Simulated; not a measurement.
# Band-structure calculation of Be$_{4}$CoH$_{4}$O$_{4}$ (part 1 of 2)

- system: Be$_{4}$CoH$_{4}$O$_{4}$ (C2, 13 atoms in the cell)
- method: DFT with PBE, PAW plane waves, Ueff = 1.4 eV on Co d, spin-polarised

The structure is a generated one, with these elements put on the sites of a known structure type; it need not be a known phase. Figures and captions count atoms from 1; the log counts them from 0 in places.

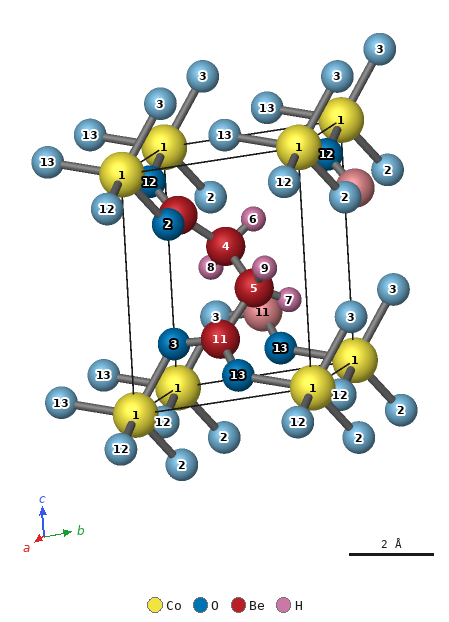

Figure 1. The input geometry (ball-and-stick view of the cell of the calculation, seen slightly off an axis; neighbours outside the cell are drawn fainter; atoms are numbered from 1 in the order of the input).

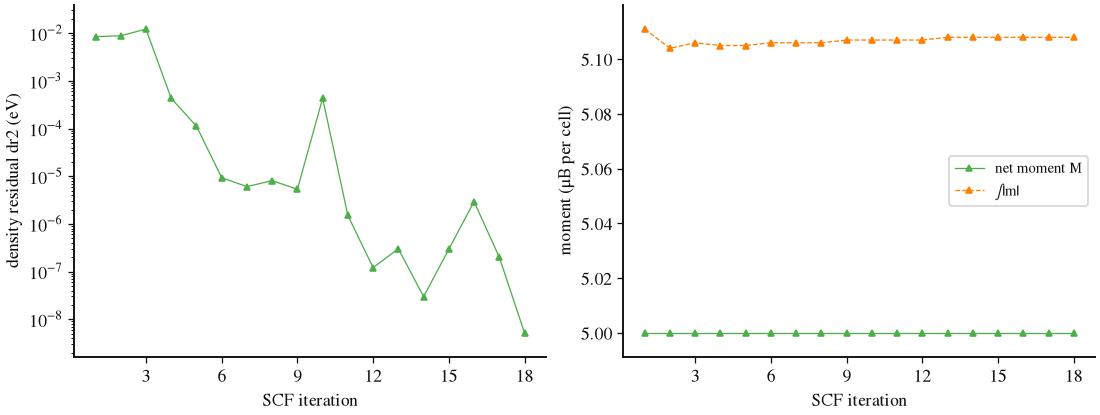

Figure 2. Convergence of the self-consistent field: density residual dr2 and magnetic moment against the SCF iteration. The residual falls unevenly and jumps up by a factor of two or more 4 times on the way down. The net moment stays at 5.0 μB per cell.

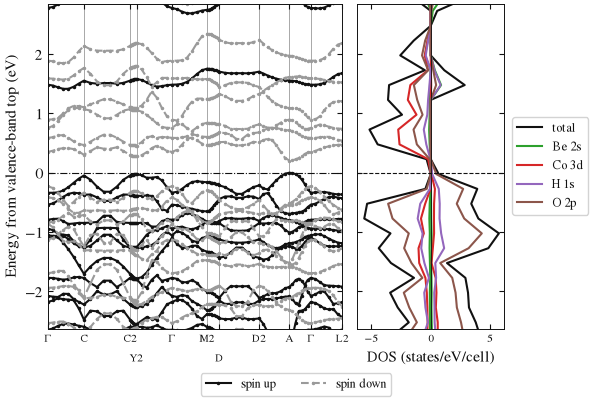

Figure 3. Band structure along Γ–C–C2–Y2–Γ–M2–D–D2–A–Γ–L2 and density of states (projected on Löwdin-orthogonalised atomic shells), with energies from the valence-band top. There is a gap of 0.21 eV on this path, indirect, from A to A.

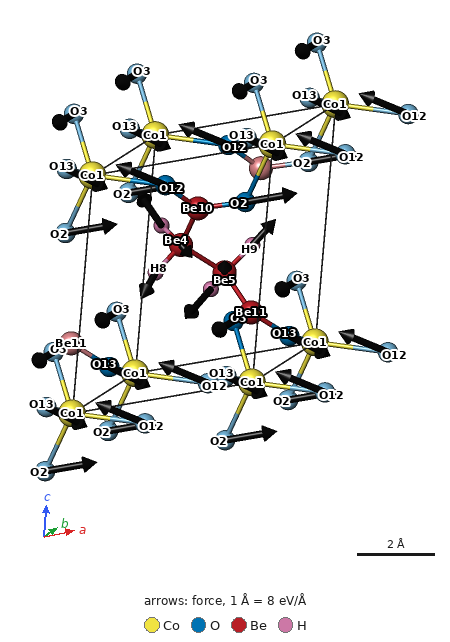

Figure 4. Forces on the atoms as black arrows (ball-and-stick view of the cell of the calculation, seen slightly off an axis; neighbours outside the cell are drawn fainter; atoms are numbered from 1 in the order of the input); the smallest are left out. The largest act on O12, O13 (12.10 eV/Å); H6, H7 (11.95 eV/Å); O2, O3 (11.18 eV/Å); H8, H9 (7.43 eV/Å), among others. The geometry is not a stationary point of this energy.

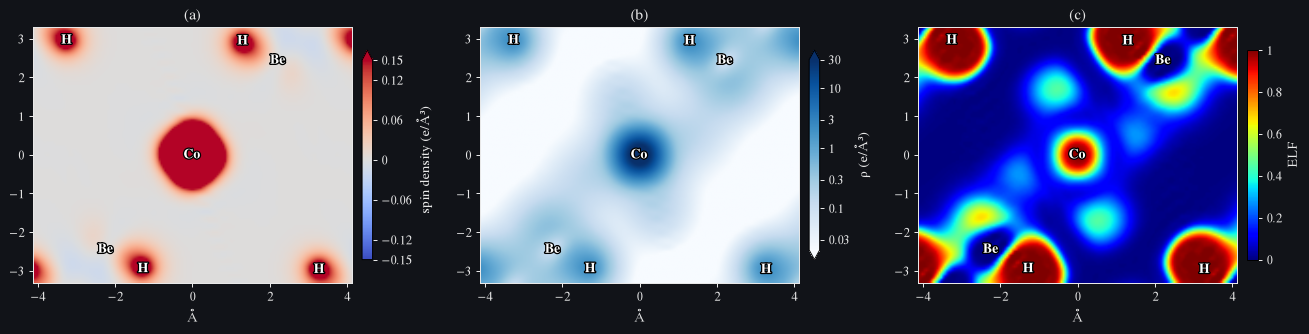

Figure 5. (a) spin density; (b) valence charge density (pseudo); (c) electron localisation function on the (010) plane of the conventional cell. Atoms in the plane: Co, Be and H. Be–H (1.07 Å): the density is about 0.88 e/Å³ at the midpoint; the ELF is about 1 at the midpoint. Away from the nuclei the density in this plane falls to 0.004 e/Å³ at its lowest. The strong features right at Co lie inside the PAW spheres (semicore, d or f shells) and say nothing about bonding. The cell of the calculation (13 atoms) carries 5.0 μB net. In a PAW calculation such maps are meaningful between the atoms, not at the nuclei.

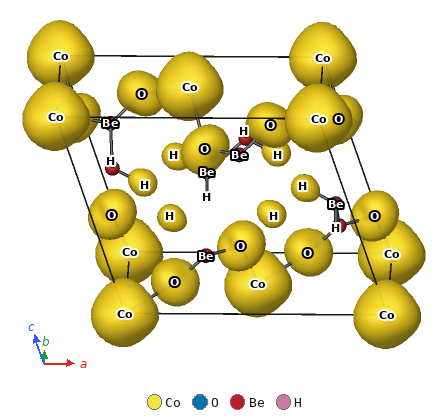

Figure 6. Isosurface of the spin density (up minus down) at +0.08 e/Å³ (yellow), seen at an oblique angle. Sticks mark near contacts. The outline is the cell set on symmetry axes. The cell of the calculation (13 atoms) carries 5.0 μB net.

The input that produced these results follows, with the program's output.

Input:
```yaml
crystal:
  lattice:
    - [3.77773423, 2.9805009, 0.0]
    - [3.77773423, -2.9805009, 0.0]
    - [1.97741139, 0.0, -5.90643451]
  atoms:
    - { symbol: Co, position: [0.9956, 0.0044, 0.0], spin: 3.0 }
    - { symbol: O, position: [0.8061, 0.2007, 0.7488] }
    - { symbol: O, position: [0.7993, 0.1939, 0.2512] }
    - { symbol: Be, position: [0.392, 0.414, 0.5863] }
    - { symbol: Be, position: [0.586, 0.608, 0.4137] }
    - { symbol: H, position: [0.231, 0.538, 0.6679] }
    - { symbol: H, position: [0.462, 0.769, 0.3321] }
    - { symbol: H, position: [0.299541, 0.301958, 0.50174] }
    - { symbol: H, position: [0.698042, 0.700459, 0.49826] }
    - { symbol: Be, position: [0.5435, 0.1941, 0.7576] }
    - { symbol: Be, position: [0.8059, 0.4565, 0.2424] }
    - { symbol: O, position: [0.4096, 0.0128, 0.9029] }
    - { symbol: O, position: [0.9872, 0.5904, 0.0971] }
kpoints:
  mp_grid: { grid: [4, 4, 3], shift: [0, 0, 0] }
  band_path:
    path:
      - [0.0, 0.0, 0.0]
      - [0.42305864, -0.42305864, 0.0]
      - [-0.42305864, -0.57694136, 0.0]
      - [-0.5, -0.5, 0.0]
      - [0.0, 0.0, 0.0]
      - [-0.5, -0.5, -0.5]
      - [-0.35641428, -0.64358572, -0.5]
      - [0.35641428, -0.35641428, -0.5]
      - [0.0, 0.0, -0.5]
      - [0.0, 0.0, 0.0]
      - [0.0, -0.5, -0.5]
    npoints: 7
magnetization:
  spin_polarized: true
scf:
  occupations: { method: cold, width: 0.061 }
  lower_state_search: "off"
  max_iter: 200
hamiltonian:
  pseudopotentials: { kind: paw }
  xc: pbe
  hubbard:
    projectors: all-electron-ortho-atomic
    sites: [{ species: Co, l: d, u_eff: 1.4 }]
basis:
  ecutwfc: 420
  fft_grid_basis: typed
output:
  forces: true
  stress: true
  eigenvalues: true
  bader: true
  populations: true
  elf: true
  write_potential: true
  volumetric_format: npy
  dos:
    e_range: [-12, 8]
    de: 0.05
    projected: { site_lists: { Be: [Be], Co: [Co], H: [H], O: [O] } }
  write_density: true
checkpoint:
  read: saved_state
```

Run as:
```bash
dft run input.yaml --threads 2 --pin off --max-ram 5120MiB --backend cpu --events-out ev --progress --plain --runs-dir out
```

Log:
```
Warning: checkpoint.read: basis.xc_grid differs: saved 1, current 2 (points along each axis for each point of the dense box; where the key is left out runs that use forces, runs that use the stress, dielectric runs by a finite field, finite-displacement phonons, runs of phonons.displacement_patterns under a GGA or a meta-GGA, phonons by method: dfpt, dielectric runs by the response, runs on support functions, runs on PAW files under a meta-GGA or a hybrid on one, runs at kind: all_electron or under a hybrid on a GGA, runs under a text's formulas of a gradient, and runs on PAW files that evaluate rPW86 or Becke's exchange or LYP's correlation can take a finer level, which can go by the root key accuracy; a number is taken as typed: the saved number, typed, holds this deck to the state's level, where the deck is accepted there); the SCF iterates at this deck's level from the saved density; a trajectory continued from that state goes on on another energy surface; basis.xc_grid: 1, typed and accepted, keeps it on the saved one
Co: projections on atomic orbitals take those of the free atom [Ne] 3s2 3p6 3d7 4s2, of charge +0.00 (hamiltonian.pseudopotentials.projection_atoms); the dataset's partial waves leave at most 1.4e-6 of an orbital's norm unspanned inside its sphere
O: projections on atomic orbitals take those of the free atom [He] 2s2 2p4, of charge +0.00 (hamiltonian.pseudopotentials.projection_atoms); the dataset's partial waves leave at most 1.9e-8 of an orbital's norm unspanned inside its sphere
Be: projections on atomic orbitals take those of the free atom [He] 2s2, of charge +0.00 (hamiltonian.pseudopotentials.projection_atoms); the dataset's partial waves leave at most 1.1e-9 of an orbital's norm unspanned inside its sphere
H: projections on atomic orbitals take those of the free atom 1s1, of charge +0.00 (hamiltonian.pseudopotentials.projection_atoms); the dataset's partial waves leave at most 1.2e-11 of an orbital's norm unspanned inside its sphere
Engine: dft, x86_64-unknown-linux-gnu
Pseudopotentials: kind: paw
Pseudopotential: Co, paw, valence charge 17, recommended cutoff 420 eV (normal), Co.paw
Pseudopotential: O, paw, valence charge 6, recommended cutoff 420 eV (normal), O.paw
Pseudopotential: Be, paw, valence charge 2, recommended cutoff 420 eV (normal), Be.paw
Pseudopotential: H, paw, valence charge 1, recommended cutoff 420 eV (normal), H.paw
Functional definition: PBE
  parameter kappa = 0.804
  parameter beta = 0.06672455060314922
  exchange = pbe_x(kappa = kappa, mu = beta*pi^2/3)
  correlation = pbe_c(beta = beta)
Crystal: 13 atoms, lattice volume = 133.007 Å³
Basis set: ecut = 420 eV, 2587 PW (Γ), exchange–correlation on 72×72×90 points (8 copies of the dense FFT grid, shifted against one another)
Bands: 41, of which v1, the nominal top of the filled ones, is band 27 counted from 1 (26 counted from 0)
Symmetry: 2 space group operations
Space group: C2 (ITA 5), of the structure as read, at distance tolerance 5.1e-5 Å
Magnetic group: BNS 5.13 (UNI 20), of the structure as read, at distance tolerance 5.1e-5 Å
k-points: 17 of 48 (time reversal used)
Non-local potential: Co, projectors of the file, l = 0: 3, l = 1: 2, l = 2: 3, l = 3: 1
Non-local potential: O, projectors of the file, l = 0: 2, l = 1: 2, l = 2: 1
Non-local potential: Be, projectors of the file, l = 0: 2, l = 1: 2, l = 2: 1
Non-local potential: H, projectors of the file, l = 0: 2, l = 1: 1
PAW form: soft (Blöchl's): semilocal exchange-correlation on the pseudo side does not see the compensation charge
PAW one-centre angular grid: Co, 590 points (default); XC on 64 Gauss nodes
PAW one-centre angular grid: O, 110 points (default); XC on 64 Gauss nodes
PAW one-centre angular grid: Be, 110 points (default); XC on 64 Gauss nodes
PAW one-centre angular grid: H, 110 points (default); XC on 64 Gauss nodes
Initial density: read from a saved state, or passed on in memory by an earlier SCF of this step, an earlier step, the calling program or the single point that the run made first
Starting moments: Σ|m| = 3 μB on 1 of 13 sites; this step starts from the density that it was given
Initial wavefunctions: pseudopotential atomic-orbital guess
Functional: x = pbe(κ = 0.804, μ = 0.2195149727645171), c = pbe(β = 0.06672455060314922)
iter 1 solved again at ethr=1.88e-5 eV; its pass at ethr=3.10e-3 eV (dr2=9.95e-3 eV) is discarded
```

Run time: the run behind this (13 atoms in its input) took 4.4 min of wall time on 2 threads of Intel Xeon Platinum 8488C (Sapphire Rapids). The host was shared, and the program was a development build.
